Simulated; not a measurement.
**KAs6: what a guessed cell relaxes into**

Where does this trial cell of KAs6 go when cell and atoms are let free?

Program: an electronic-structure code. Level of theory: DFT PBE, scalar-relativistic, plane waves, PAW. These are calculated values, not measurements.

**1. The starting structure**

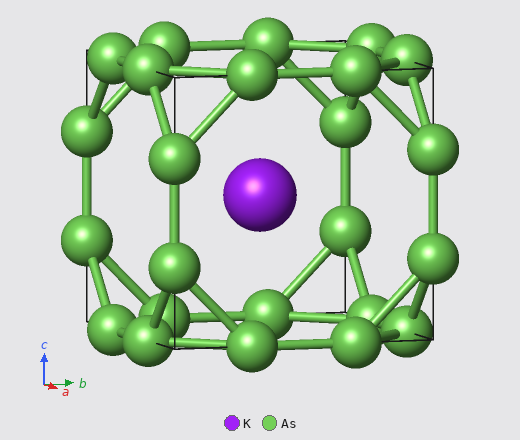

The starting structure, seen slightly off an axis (potassium purple, arsenic green). Atoms on the faces are drawn again on the opposite ones.

Coordinates:

```cif
data_structure
_symmetry_space_group_name_H-M 'Pm-3m'
_symmetry_Int_Tables_number 221
_cell_length_a 5.5549
_cell_length_b 5.5549
_cell_length_c 5.5549
_cell_angle_alpha 90.000
_cell_angle_beta 90.000
_cell_angle_gamma 90.000
_cell_volume 171.41
loop_
_atom_site_label
_atom_site_type_symbol
_atom_site_symmetry_multiplicity
_atom_site_Wyckoff_symbol
_atom_site_fract_x
_atom_site_fract_y
_atom_site_fract_z
_atom_site_occupancy
K1 K 1 b 0.50000 0.50000 0.50000 1
As1 As 6 e 0.00000 0.00000 0.29940 1
```

Recipe of the guess: species swapped into a database cell of SmB6 (Pm-3m, No. 221), with K on the Sm sites and As on the B sites. Lengths come from tabulated atomic sizes and are only a guess.

**2. A first look at the guess**

File input.yaml:

```yaml
crystal:
  lattice:
    - [5.55494936, 0.0, 0.0]
    - [0.0, 5.55494936, 0.0]
    - [0.0, 0.0, 5.55494936]
  atoms:
    - { symbol: K, position: [0.5, 0.5, 0.5] }
    - { symbol: As, position: [0.0, 0.0, 0.2994] }
    - { symbol: As, position: [0.0, 0.0, 0.7006] }
    - { symbol: As, position: [0.2994, 0.0, 0.0] }
    - { symbol: As, position: [0.7006, 0.0, 0.0] }
    - { symbol: As, position: [0.0, 0.2994, 0.0] }
    - { symbol: As, position: [0.0, 0.7006, 0.0] }
basis:
  ecutwfc: 420
kpoints:
  mp_grid: { grid: [4, 4, 4] }
hamiltonian:
  xc: pbe
scf:
  occupations: { method: gaussian, width: 0.1 }
  lower_state_search: "off"
output:
  forces: true
  stress: true
  eigenvalues: true
```

The run is started by

```
dft run input.yaml --threads 1 --pin off --max-ram 2048MiB --backend cpu --events-out ev --progress --plain --runs-dir out
```

The log of the run (excerpt; [...] marks lines left out):

```text
[...]
SCF converged after 7 iterations
Free energy (F): -30664.634907 eV
[...]
E sigma→0 (E₀):  -30664.625483 eV
Entropy (-TS):   -0.018848 eV (-2.693 meV/atom)
Fermi energy:    9.064279 eV
[...]
--- Forces (eV/Å), atoms counted from 1 ---
  atom   1  K      0.00000000    -0.00000000    -0.00000000
  atom   2  As     0.00000000     0.00000000     4.76651982
  atom   3  As     0.00000000     0.00000000    -4.76651982
  atom   4  As     4.76651982     0.00000000     0.00000000
  atom   5  As    -4.76651982    -0.00000000     0.00000000
  atom   6  As    -0.00000000     4.76651982     0.00000000
  atom   7  As     0.00000000    -4.76651982     0.00000000
[...]
--- Stress (GPa, compression-positive) ---
       33.881842       0.000000       0.000000
        0.000000      33.881842       0.000000
        0.000000       0.000000      33.881842
  P = ⅓ Tr σ = 33.8818 GPa (338.818 kbar)
--- Band table (eV; the first three rows and the last of 10) ---
[...]
```

Run time: 4.9 s. Hardware: 1 thread of Arm Neoverse V2, shared host; peak memory 0.41 GiB.

From the probe: pressure 33.9 GPa, largest force 4.77 eV/Å, gap on this mesh none (metal). A cheap, loose relaxation comes first.

(Part 1 of 3 ends here.)
